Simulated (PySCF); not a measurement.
Run report: C6H10FO (charge +1), NMR shielding calculation

C6H10FO, charge +1, computed with GIAO PBE0/pcSseg-1 NMR shielding, non-relativistic, gas phase (PySCF 2.14.0).

The geometry comes from this level: GFN2-xTB. Figures and captions count atoms from 1; the log counts them from 0 in places.

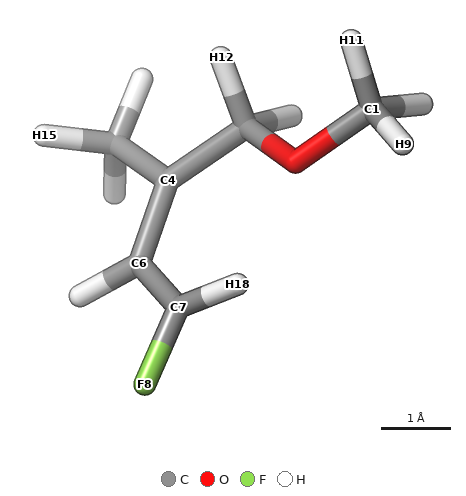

**Figure 1.** The structure as given in the input (stick view, seen at a tilt; atoms are numbered from 1 in the order of the input). Bond lengths as drawn: C–C 1.36 to 1.47 Å, C–F 1.30 Å, C–H 1.08 to 1.11 Å and C–O 1.38 to 1.42 Å.

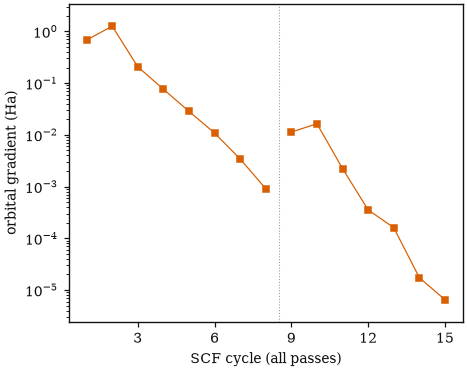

**Figure 2.** Convergence of the self-consistent field: orbital gradient against the SCF cycle. The dotted line marks the change from a coarse to the final integration grid. The first 8 cycles use a coarse grid, the final grid takes over at cycle 9, and the field converges after 15 cycles in all.

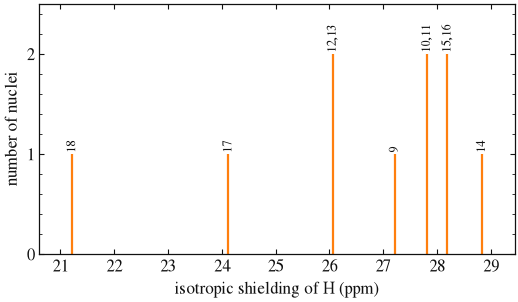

**Figure 3.** Isotropic shieldings of the hydrogen nuclei in this fixed geometry, labelled by atom number; shielding grows to the right, so chemical shift grows to the left. The least shielded is H18 (21.2 ppm), the most shielded H14 (28.8 ppm).

The input that produced these results follows, with the program's output.

### The input
```
{"job": {"kind": "nmr", "xc": "PBE0", "basis": "pcSseg-1", "pop": false}, "charge": 1, "multiplicity": 1}
C      2.459446    -1.195988    -0.143198
O      1.059250    -0.949297    -0.136893
C      0.710792     0.371419    -0.362881
C     -0.726055     0.673665    -0.395813
C     -1.105862     2.070625    -0.638798
C     -1.755755    -0.261220    -0.214913
C     -1.596307    -1.591014     0.031999
F     -2.640137    -2.346772     0.176534
H      2.578131    -2.256288     0.064189
H      2.895980    -0.966064    -1.118264
H      2.966603    -0.615971     0.631557
H      1.162135     1.037809     0.402153
H      1.142387     0.739090    -1.317071
H     -0.255033     2.734541    -0.764073
H     -1.731562     2.436402     0.180222
H     -1.745420     2.134341    -1.523738
H     -2.775210     0.106240    -0.274295
H     -0.652142    -2.115200     0.126867
```

The first line tells a small driver script what to run in PySCF; the rest is the geometry in Å.

Launch command:
```bash
OMP_NUM_THREADS=1 python <driver script> task.json out
```

### Log
```
coarse grid: 14888 points
cycle   1  E = -408.7395659094  dE =  1.355e+00  |g| = 6.779e-01  |ddm| = 3.682e+00
cycle   2  E = -408.5005317263  dE =  2.390e-01  |g| = 1.262e+00  |ddm| = 1.386e+00
cycle   3  E = -408.8184753080  dE = -3.179e-01  |g| = 2.066e-01  |ddm| = 1.075e+00
cycle   4  E = -408.8266903868  dE = -8.215e-03  |g| = 7.623e-02  |ddm| = 2.218e-01
cycle   5  E = -408.8277066126  dE = -1.016e-03  |g| = 2.843e-02  |ddm| = 6.523e-02
cycle   6  E = -408.8278735822  dE = -1.670e-04  |g| = 1.083e-02  |ddm| = 3.090e-02
cycle   7  E = -408.8279034480  dE = -2.987e-05  |g| = 3.412e-03  |ddm| = 1.215e-02
cycle   8  E = -408.8279063447  dE = -2.897e-06  |g| = 9.089e-04  |ddm| = 3.701e-03
final grid: 143784 points
cycle   9  E = -408.8922991273  dE = -3.856e-05  |g| = 1.133e-02  |ddm| = 3.540e-02
cycle  10  E = -408.8922744848  dE =  2.464e-05  |g| = 1.639e-02  |ddm| = 1.813e-02
cycle  11  E = -408.8923243243  dE = -4.984e-05  |g| = 2.223e-03  |ddm| = 1.174e-02
cycle  12  E = -408.8923253770  dE = -1.053e-06  |g| = 3.543e-04  |ddm| = 1.989e-03
cycle  13  E = -408.8923254034  dE = -2.635e-08  |g| = 1.605e-04  |ddm| = 4.365e-04
cycle  14  E = -408.8923254102  dE = -6.827e-09  |g| = 1.736e-05  |ddm| = 1.579e-04
cycle  15  E = -408.8923254102  dE = -6.401e-11  |g| = 6.520e-06  |ddm| = 2.059e-05
converged SCF energy = -408.8923254102

GIAO shielding tensors (ppm)
atom      isotropic    diamagn.    paramagn.     s11        s22        s33       span
  0 C      123.893     243.068    -119.175     92.007     94.522    185.150     93.143
  1 O      284.734     401.803    -117.069    259.289    284.320    310.592     51.303
  2 C       95.938     249.120    -153.181     67.692     80.516    139.607     71.915
  3 C      -65.560     264.083    -329.643   -207.453   -143.669    154.441    361.894
  4 C      153.545     246.778     -93.233    126.614    158.247    175.773     49.160
  5 C       54.017     254.614    -200.597    -24.644     42.833    143.862    168.506
  6 C      -26.444     255.526    -281.969   -148.992    -15.748     85.408    234.400
  7 F      119.684     468.789    -349.105    -76.432     14.370    421.114    497.546
  8 H       27.213      27.818      -0.605     23.311     25.093     33.234      9.922
  9 H       27.805      27.630       0.174     24.349     25.235     33.830      9.482
 10 H       27.817      28.152      -0.335     24.407     25.211     33.832      9.425
 11 H       26.042      31.248      -5.207     22.037     25.781     30.307      8.270
 12 H       26.078      30.459      -4.381     22.096     25.777     30.361      8.265
 13 H       28.831      28.797       0.034     24.671     28.752     33.071      8.400
 14 H       28.193      26.990       1.203     24.514     26.416     33.648      9.134
 15 H       28.193      26.261       1.932     24.541     26.388     33.650      9.109
 16 H       24.123      30.117      -5.994     21.417     22.300     28.652      7.235
 17 H       21.219      31.363     -10.144     15.933     18.849     28.876     12.942
```

### Summary

```csv
quantity,value
outcome,converged
total energy,−408.892325 hartree
HOMO,−12.39 eV
LUMO,−8.36 eV
"isotropic shielding, C",−65.6 to 153.5 ppm
"isotropic shielding, O",284.7 ppm
"isotropic shielding, F",119.7 ppm
"isotropic shielding, H",21.2 to 28.8 ppm
hardware,"1 CPU thread, shared host"
wall time,18 s
peak memory,0.89 GiB
```

### Remarks

Settings noted for this run: PBE0/pcSseg-1.

Hardware: one thread of Intel Xeon 6975P-C. The machine was shared with other jobs.
